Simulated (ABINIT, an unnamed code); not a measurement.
# MgO2 (R-3m): one start, several treatments of the self-energy

How much does the gap of MgO2 (R-3m) depend on the approximation to the self-energy?

Method: LDA and many-body steps on it, plane waves, in ABINIT 10.8.3.

## 1. Starting point

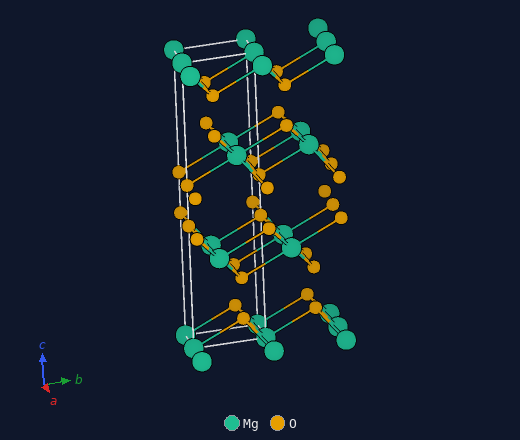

The cell as given, slightly off an axis (magnesium teal, oxygen orange). 2×2×1 cells are drawn. This picture shows the conventional cell, with its axes. Bonds to atoms that aren't drawn are left out. Some periodic images of atoms are drawn too.

The cell and positions are those that the Materials Project relaxed with its own functionals (PBE, PBE+U or r2SCAN), kept fixed.

## 2. Empty states on the mesh, 4×4×4 mesh, 112 bands

This step: ABINIT 10.8.3; DFT, LDA, plane waves, norm-conserving pseudopotentials.

The sums over transitions need many empty states on a uniform mesh; this step solves for them.

The input, run.abi:

```
acell 3*1.0 Angstrom
rprim 
  1.604761016024 0.926509204586 3.493978874900
  -1.604761016024 0.926509204586 3.493978874900
  0.000000000000 -1.853018409173 3.493978874900
ntypat 2
znucl 12 8
natom 3
typat 1 2 2
xred 
  0.000000000000 0.000000000000 0.000000000000
  0.428786000000 0.428786000000 0.428786000000
  0.571214000000 0.571214000000 0.571214000000
pp_dirpath "pseudos"
pseudos "Mg.upf, O.upf"
ecut 38
ngkpt 4 4 4
nshiftk 1
shiftk 0 0 0
kptopt 1
chksymbreak 0
irdden 1
istwfk *1
nband 112
prtvol 0
optdriver 6
gwr_task "HDIAGO"
paral_kgb 0
occopt 1
indata_prefix "in"
outdata_prefix "out"
tmpdata_prefix "tmp"
```

The run is started by

```sh
> OMP_NUM_THREADS=1 mpirun -n 4 abinit run.abi > log
```

What it wrote:

```text
.Version 10.8.3 of ABINIT. v10.8.2 released Aug 2026.

 Symmetries : space group R-3 m (#166); Bravais hR (rhombohedral)
[... echo of the input left out ...]
== DATASET  1 ==================================================================
-   mpi_nproc: 4, omp_nthreads: 1 (-1 if OMP is not activated)

--- !DatasetInfo
iteration_state: {dtset: 1, }
dimensions: {natom: 3, nkpt: 13, mband: 112, nsppol: 1, nspinor: 1, nspden: 1, mpw: 2370, }
cutoff_energies: {ecut:  38.0, pawecutdg:  -1.0, }
[...]
Direct band gap semiconductor
 Fundamental gap:     2.137 (eV)
   VBM:     3.180 (eV) at k: [ 5.0000E-01,  5.0000E-01,  5.0000E-01]
   CBM:     5.317 (eV) at k: [ 5.0000E-01,  5.0000E-01,  5.0000E-01]
 Direct gap:         2.137 (eV) at k: [ 5.0000E-01,  5.0000E-01,  5.0000E-01]

== END DATASET(S) ==============================================================
================================================================================

 -outvars: echo values of variables after computation  --------
           etotal      0.0000000000E+00
            nband         112
             nkpt          13
          spgroup         166
 [... the other variables as echoed above ...]

 Calculation completed.
```

The job ended after 52 s (4 MPI ranks of Arm Neoverse V1, shared host; peak memory 1.4 GiB; 3.4 min of CPU time).

Numbers from this step:

* gap: 2.137 eV
* k of the valence top: 0.5, 0.5, 0.5
* k of the conduction bottom: 0.5, 0.5, 0.5
* least direct gap: 2.137 eV
* k points computed: 13
* lowest point of the top converged band, above the valence top: 110.2798 eV

On this mesh the gap is 2.137 eV.

The density comes from a self-consistent run that is not shown.

## 3. Screening, 4×4×4 mesh, 48 bands, screening to 141.5 eV

The RPA dielectric matrix is built and inverted for each q.

This step: RPA screening on LDA, plane waves, norm-conserving pseudopotentials.

run.abi, as its differences from that of step 2:

```diff
@@ -21,10 +21,11 @@
 chksymbreak 0
-irdden 1
 istwfk *1
-nband 112
-prtvol 0
-optdriver 6
-gwr_task "HDIAGO"
-paral_kgb 0
 occopt 1
+irdwfk 1
+optdriver 3
+nband 48
+ecuteps 5.2
+inclvkb 2
+awtr 1
+symchi 1
 indata_prefix "in"
```

What it wrote:

```text
.Version 10.8.3 of ABINIT. v10.8.2 released Aug 2026.

 Symmetries : space group R-3 m (#166); Bravais hR (rhombohedral)
[... echo of the input left out ...]
== DATASET  1 ==================================================================
-   mpi_nproc: 4, omp_nthreads: 1 (-1 if OMP is not activated)

--- !DatasetInfo
iteration_state: {dtset: 1, }
dimensions: {natom: 3, nkpt: 13, mband: 48, nsppol: 1, nspinor: 1, nspden: 1, mpw: 2370, }
cutoff_energies: {ecut:  38.0, pawecutdg:  -1.0, }
electrons: {nelect:   2.20000000E+01, charge:   0.00000000E+00, occopt:   1.00000000E+00, tsmear:   1.00000000E-02, }

 SCREENING: Calculation of the susceptibility and dielectric matrices

 Based on a program developped by R.W. Godby, V. Olevano, G. Onida, and L. Reining.
 Incorporated in ABINIT by V. Olevano, G.-M. Rignanese, and M. Torrent.
.Using double precision arithmetic ; gwpc =  8

[... cell and pseudopotentials left out ...]
--------------------------------------------------------------------------------

 ==== K-mesh for the wavefunctions ====
 Number of points in the irreducible wedge :    13
[... list of points left out ...]
 Together with 12 symmetry operations and time-reversal symmetry
 yields    64 points in the full Brillouin Zone.

 ==== Q-mesh for the screening function ====
 Number of points in the irreducible wedge :    13
[... list of points left out ...]
 Together with 12 symmetry operations and time-reversal symmetry
 yields    64 points in the full Brillouin Zone.

 setmesh: FFT mesh size selected  =    30x   30x   30
          total number of points  =        27000

 vcoul_init : cutoff-mode = AUXILIARY_FUNCTION
 q-points for optical limit:   1
     1)      0.000010    0.000020    0.000030

- screening: taking advantage of time-reversal symmetry
- Maximum band index for partially occupied states nbvw = 11
- Remaining bands to be divided among processors   nbcw = 37
- Number of bands treated by each node ~9

 Number of electrons calculated from density =   22.0000; Expected =   22.0000
 average of density, n =  0.104591
 r_s =    1.3167
 omega_plasma =   31.1963 [eV]

 calculating chi0 at frequencies [eV] :
  1    0.000000E+00    0.000000E+00
  2    0.000000E+00    3.119628E+01

--------------------------------------------------------------------------------
  q-point number  1        q = ( 0.000000, 0.000000, 0.000000) [r.l.u.]
--------------------------------------------------------------------------------
[... chi0 elements left out ...]
 For q-point:  0.000010 0.000020 0.000030
  dielectric constant =   3.5336
  dielectric constant without local fields =   3.8768

  Average fulfillment of the sum rule on Im[epsilon] for q-point    1 :     39.98  [%]
[... wings left out ...]
  q-point number  2        q = ( 0.250000, 0.000000, 0.000000) [r.l.u.]
--------------------------------------------------------------------------------
[... chi0 elements left out ...]
  Average fulfillment of the sum rule on Im[epsilon] for q-point    2 :     54.12  [%]

 [... 11 further q-points ...]
```

Wall time 23 s (4 MPI ranks); peak memory 0.75 GiB.

This step gave:

```yaml
eps_infinity_with_local_fields_on_this_mesh_along_the_program_s_q_direction: 3.534
the_same_without_local_fields: 3.877
plasma_frequency: 31.20 eV
plane_waves_in_the_screening_matrix: 109
```

Local fields lower ε∞ by 9 %. On a Γ-centred mesh this coarse the value itself is usually too large, while a short band sum pulls it down.

## 4. G0W0, Godby-Needs plasmon pole

The self-energy is evaluated for the states that the input lists, and the levels follow from it, in one-shot runs by the linearised quasiparticle equation.

This step: G0W0 on LDA, plane waves, norm-conserving pseudopotentials.

run.abi, as its differences from that of step 3:

```diff
@@ -24,8 +24,17 @@
 irdwfk 1
-optdriver 3
+optdriver 4
 nband 48
+gwcalctyp 0
+ecutsigx 38
+symsigma 1
+nkptgw 2
+kptgw 
+  0.5000000000 0.5000000000 0.5000000000
+  0.0000000000 0.0000000000 0.0000000000
+bdgw 
+  10 13
+  10 13
 ecuteps 5.2
-inclvkb 2
-awtr 1
-symchi 1
+irdscr 1
+ppmodel 1
 indata_prefix "in"
```

What it wrote:

```text
.Version 10.8.3 of ABINIT. v10.8.2 released Aug 2026.

 Symmetries : space group R-3 m (#166); Bravais hR (rhombohedral)
[... echo of the input left out ...]
== DATASET  1 ==================================================================
-   mpi_nproc: 4, omp_nthreads: 1 (-1 if OMP is not activated)

--- !DatasetInfo
iteration_state: {dtset: 1, }
dimensions: {natom: 3, nkpt: 13, mband: 48, nsppol: 1, nspinor: 1, nspden: 1, mpw: 2370, }
cutoff_energies: {ecut:  38.0, pawecutdg:  -1.0, }
electrons: {nelect:   2.20000000E+01, charge:   0.00000000E+00, occopt:   1.00000000E+00, tsmear:   1.00000000E-02, }

 SIGMA: Calculation of the GW corrections

 Based on a program developped by R.W. Godby, V. Olevano, G. Onida, and L. Reining.
 Incorporated in ABINIT by V. Olevano, G.-M. Rignanese, and M. Torrent.
.Using double precision arithmetic ; gwpc =  8

[... cell and pseudopotentials left out ...]
--------------------------------------------------------------------------------

 ==== K-mesh for the wavefunctions ====
 Number of points in the irreducible wedge :    13
[... list of points left out ...]
 Together with 12 symmetry operations and time-reversal symmetry
 yields    64 points in the full Brillouin Zone.

 ==== Q-mesh for screening function ====
 Number of points in the irreducible wedge :    13
[... list of points left out ...]
 Together with 12 symmetry operations and time-reversal symmetry
 yields    64 points in the full Brillouin Zone.

 vcoul_init : cutoff-mode = AUXILIARY_FUNCTION
 q-points for optical limit:   1
     1)      0.000010    0.000020    0.000030
 setmesh: FFT mesh size selected  =    45x   45x   45
          total number of points  =        91125

 Number of electrons calculated from density =   22.0000; Expected =   22.0000
 average of density, n =  0.104591
 r_s =    1.3167
 omega_plasma =   31.1963 [eV]

 === KS Band Gaps ===
  >>>> For spin  1
   Minimum direct gap =   2.1369 [eV], located at k-point      :   0.5000  0.5000  0.5000
   Fundamental gap    =   2.1369 [eV], Top of valence bands at :   0.5000  0.5000  0.5000
                                       Bottom of conduction at :   0.5000  0.5000  0.5000
 SIGMA fundamental parameters:
 PLASMON POLE MODEL  1
 number of plane-waves for SigmaX                 2365
 number of plane-waves for SigmaC and W            109
 number of plane-waves for wavefunctions          2365
 number of bands                                    48
 number of independent spin polarizations            1
 number of spinorial components                      1
 number of k-points in IBZ                          13
 number of q-points in IBZ                          13
 number of symmetry operations                      12
 number of k-points in BZ                           64
 number of q-points in BZ                           64
 number of frequencies for dSigma/dE                 9
 frequency step for dSigma/dE [eV]                0.25
 number of omega for Sigma on real axis              0
 max omega for Sigma on real axis  [eV]           0.00
 zcut for avoiding poles [eV]                     0.10

 EPSILON^-1 parameters (SCR file):
 dimension of the eps^-1 matrix on file            109
 dimension of the eps^-1 matrix used               109
 number of plane-waves for wavefunctions          2365
 number of bands                                    48
 number of q-points in IBZ                          13
 number of frequencies                               2
 number of real frequencies                          1
 number of imag frequencies                          1

 matrix elements of self-energy operator (all in [eV])

 Perturbative Calculation

--- !SelfEnergy_ee
iteration_state: {dtset: 1, }
kpoint     : [   0.500,    0.500,    0.500, ]
spin       : 1
KS_gap     :    2.137
QP_gap     :    5.011
Delta_QP_KS:    2.874
data: !SigmaeeData |
     Band     E0 <VxcDFT>   SigX SigC(E0)      Z dSigC/dE  Sig(E)    E-E0       E
       10   3.180 -20.478 -26.426   4.866   0.793  -0.260 -21.336  -0.858   2.321
       11   3.180 -20.478 -26.426   4.866   0.793  -0.260 -21.336  -0.858   2.321
       12   5.317 -18.094 -12.146  -3.458   0.810  -0.235 -16.078   2.016   7.333
       13   7.912  -9.710  -4.418  -3.672   0.862  -0.160  -8.313   1.397   9.308

--- !SelfEnergy_ee
iteration_state: {dtset: 1, }
kpoint     : [   0.000,    0.000,    0.000, ]
spin       : 1
KS_gap     :    5.188
QP_gap     :    7.575
Delta_QP_KS:    2.387
data: !SigmaeeData |
     Band     E0 <VxcDFT>   SigX SigC(E0)      Z dSigC/dE  Sig(E)    E-E0       E
       10   2.378 -19.584 -25.760   4.930   0.791  -0.264 -20.570  -0.986   1.392
       11   2.378 -19.584 -25.760   4.930   0.791  -0.264 -20.570  -0.986   1.392
       12   7.566 -11.433  -6.289  -3.503   0.854  -0.171 -10.032   1.401   8.967
       13   7.794 -20.079 -12.512  -4.308   0.781  -0.280 -17.533   2.546  10.340

== END DATASET(S) ==============================================================
================================================================================

 -outvars: echo values of variables after computation  --------
           etotal      0.0000000000E+00
            nband          48
             nkpt          13
          spgroup         166
 [... the other variables as echoed above ...]

 Calculation completed.
```

Wall time 3.7 s (4 MPI ranks); peak memory 0.68 GiB.

Numbers from this step:

```
G0W0 gap on the points computed              : 5.012 eV
starting gap on the mesh                     : 2.137 eV
k of the valence top                         : 0.5, 0.5, 0.5
k of the conduction bottom                   : 0.5, 0.5, 0.5
Z at the valence top                         : 0.793
Z at the conduction bottom                   : 0.81
least direct G0W0 gap on the computed points : 5.012 eV
```

The gap on the mesh goes from 2.14 eV to 5.01 eV, a correction of +2.88 eV.

## 5. G0W0, Hybertsen-Louie plasmon pole

run.abi, as its differences from that of step 4:

```diff
@@ -38,3 +38,3 @@
 irdscr 1
-ppmodel 1
+ppmodel 2
 indata_prefix "in"
```

What it wrote:

```text
.Version 10.8.3 of ABINIT. v10.8.2 released Aug 2026.

 Symmetries : space group R-3 m (#166); Bravais hR (rhombohedral)
[... echo of the input left out ...]
== DATASET  1 ==================================================================
-   mpi_nproc: 4, omp_nthreads: 1 (-1 if OMP is not activated)

--- !DatasetInfo
iteration_state: {dtset: 1, }
dimensions: {natom: 3, nkpt: 13, mband: 48, nsppol: 1, nspinor: 1, nspden: 1, mpw: 2370, }
cutoff_energies: {ecut:  38.0, pawecutdg:  -1.0, }
electrons: {nelect:   2.20000000E+01, charge:   0.00000000E+00, occopt:   1.00000000E+00, tsmear:   1.00000000E-02, }

 SIGMA: Calculation of the GW corrections

 Based on a program developped by R.W. Godby, V. Olevano, G. Onida, and L. Reining.
 Incorporated in ABINIT by V. Olevano, G.-M. Rignanese, and M. Torrent.
.Using double precision arithmetic ; gwpc =  8

[... cell and pseudopotentials left out ...]
--------------------------------------------------------------------------------

 ==== K-mesh for the wavefunctions ====
 Number of points in the irreducible wedge :    13
[... list of points left out ...]
 Together with 12 symmetry operations and time-reversal symmetry
 yields    64 points in the full Brillouin Zone.

 ==== Q-mesh for screening function ====
 Number of points in the irreducible wedge :    13
[... list of points left out ...]
 Together with 12 symmetry operations and time-reversal symmetry
 yields    64 points in the full Brillouin Zone.

 vcoul_init : cutoff-mode = AUXILIARY_FUNCTION
 q-points for optical limit:   1
     1)      0.000010    0.000020    0.000030
 setmesh: FFT mesh size selected  =    45x   45x   45
          total number of points  =        91125

 Number of electrons calculated from density =   22.0000; Expected =   22.0000
[...]
number of omega for Sigma on real axis              0
 max omega for Sigma on real axis  [eV]           0.00
 zcut for avoiding poles [eV]                     0.10

 EPSILON^-1 parameters (SCR file):
 dimension of the eps^-1 matrix on file            109
 dimension of the eps^-1 matrix used               109
 number of plane-waves for wavefunctions          2365
 number of bands                                    48
 number of q-points in IBZ                          13
 number of frequencies                               2
 number of real frequencies                          1
 number of imag frequencies                          1

 matrix elements of self-energy operator (all in [eV])

 Perturbative Calculation

--- !SelfEnergy_ee
iteration_state: {dtset: 1, }
kpoint     : [   0.500,    0.500,    0.500, ]
spin       : 1
KS_gap     :    2.137
QP_gap     :    5.377
Delta_QP_KS:    3.240
data: !SigmaeeData |
     Band     E0 <VxcDFT>   SigX SigC(E0)      Z dSigC/dE  Sig(E)    E-E0       E
       10   3.180 -20.478 -26.426   4.535   0.846  -0.181 -21.674  -1.196   1.984
       11   3.180 -20.478 -26.426   4.535   0.846  -0.181 -21.674  -1.196   1.984
       12   5.317 -18.094 -12.146  -3.566   0.858  -0.166 -16.050   2.045   7.361
[...]
--- !SelfEnergy_ee
iteration_state: {dtset: 1, }
kpoint     : [   0.000,    0.000,    0.000, ]
spin       : 1
KS_gap     :    5.188
QP_gap     :    7.688
Delta_QP_KS:    2.500
data: !SigmaeeData |
     Band     E0 <VxcDFT>   SigX SigC(E0)      Z dSigC/dE  Sig(E)    E-E0       E
[...]
12   7.566 -11.433  -6.289  -3.877   0.903  -0.108 -10.289   1.144   8.709
       13   7.794 -20.079 -12.512  -4.163   0.831  -0.203 -17.250   2.829  10.623

== END DATASET(S) ==============================================================
================================================================================

 -outvars: echo values of variables after computation  --------
           etotal      0.0000000000E+00
            nband          48
             nkpt          13
          spgroup         166
 [... the other variables as echoed above ...]

 Calculation completed.
```

Run time: 3.6 s. Hardware: 4 MPI ranks; peak memory 0.67 GiB.

Numbers from this step:

| Item | Value |
| --- | --- |
| G0W0 gap on the points computed | 5.377 eV |
| starting gap on the mesh | 2.137 eV |
| k of the valence top | 0.5, 0.5, 0.5 |
| k of the conduction bottom | 0.5, 0.5, 0.5 |
| Z at the valence top | 0.846 |
| Z at the conduction bottom | 0.858 |
| least direct G0W0 gap on the computed points | 5.377 eV |

Against G0W0 in ABINIT (4×4×4 mesh, 48 bands, screening to 141.5 eV, Godby-Needs plasmon pole), the gap moves by +0.365 eV.

## 6. G0W0, von der Linden-Horsch plasmon pole

run.abi, as its differences from that of step 5:

```diff
@@ -38,3 +38,3 @@
 irdscr 1
-ppmodel 2
+ppmodel 3
 indata_prefix "in"
```

What it wrote:

```text
.Version 10.8.3 of ABINIT. v10.8.2 released Aug 2026.

 Symmetries : space group R-3 m (#166); Bravais hR (rhombohedral)
[... echo of the input left out ...]
== DATASET  1 ==================================================================
-   mpi_nproc: 4, omp_nthreads: 1 (-1 if OMP is not activated)

--- !DatasetInfo
iteration_state: {dtset: 1, }
dimensions: {natom: 3, nkpt: 13, mband: 48, nsppol: 1, nspinor: 1, nspden: 1, mpw: 2370, }
cutoff_energies: {ecut:  38.0, pawecutdg:  -1.0, }
[...]
Band     E0 <VxcDFT>   SigX SigC(E0)      Z dSigC/dE  Sig(E)    E-E0       E
[...]
12   7.566 -11.433  -6.289  -3.760   0.913  -0.095 -10.169   1.265   8.830
       13   7.794 -20.079 -12.512  -4.218   0.864  -0.157 -17.184   2.895  10.689

== END DATASET(S) ==============================================================
================================================================================

 -outvars: echo values of variables after computation  --------
           etotal      0.0000000000E+00
            nband          48
             nkpt          13
          spgroup         166
 [... the other variables as echoed above ...]

 Calculation completed.
```

Elapsed: 3.2 s, on 4 MPI ranks; peak memory 0.65 GiB; 13 s of CPU time.

This step gave:

```
G0W0 gap on the points computed              : 5.278 eV
starting gap on the mesh                     : 2.137 eV
k of the valence top                         : 0.5, 0.5, 0.5
k of the conduction bottom                   : 0.5, 0.5, 0.5
least direct G0W0 gap on the computed points : 5.278 eV
```

Against G0W0 in ABINIT (4×4×4 mesh, 48 bands, screening to 141.5 eV, Godby-Needs plasmon pole), the gap moves by +0.266 eV.

(Part 1 of 2 ends here.)

[Paths, hosts, dates, memory and timing lines, banners, echoed tables and standing remarks are left out of the program output.]

[Logs are printed without paths, hosts, clocks, repeated set-up lines and the standing remarks that a program may print on its own settings, such as how far it seeks lower states.]

[Runs of the session that timed out or met a known fault of the program may be left out.]

[Hosts, paths, dates, database ids (printed as entryN), source tags and the programs' standing remarks are cut or masked in the printed files.]

[G0W0 gaps are taken among the corrected bands and points alone; a level outside them can change the order at an edge.]

[Where the unnamed code stands beside ABINIT at settings called matched, ABINIT's density can come from a denser mesh and the files from another edition; pairs whose starting gaps differed by over 0.03 eV were left out, so agreement reads better than it is.]
